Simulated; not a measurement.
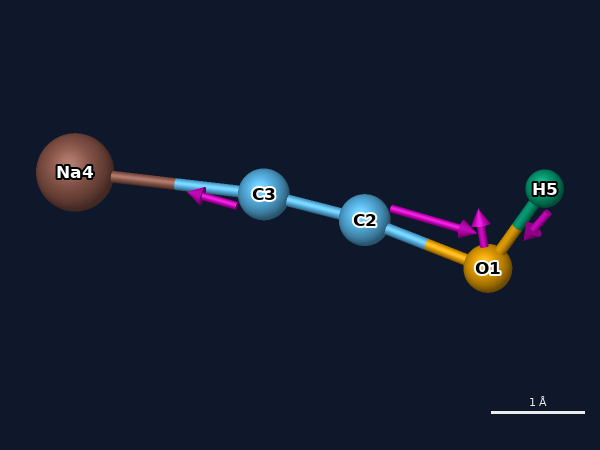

Arrows show the forces on the atoms, 0.08 Å of arrow for 1 eV/Å; forces under a tenth of the largest aren't drawn. Level of theory: ωB97X-V/def2-TZVPP.

**On which atom is the force largest, and how large is it?**

On C2: 12.57 eV/Å.

**Along which bond is the force strongest?**

C2–C3, now 1.154 Å: the forces push its atoms apart, so a first step downhill lengthens it.

List the force components in the frame of the picture (x right, y up, z towards the viewer), in eV/Å.

```
atom     Fx     Fy     Fz
  O1  −0.84   5.22   0.93
  C2  11.63  −3.38   3.37
  C3  −6.81   1.92  −1.62
 Na4  −0.64   0.09  −0.17
  H5  −3.35  −3.85  −2.50
```

Timing: the wB97X-V/def2-TZVPP run behind this (5 atoms in its input) took 2.6 s (wall time) on 4 threads (processor not recorded). The program was a development build.
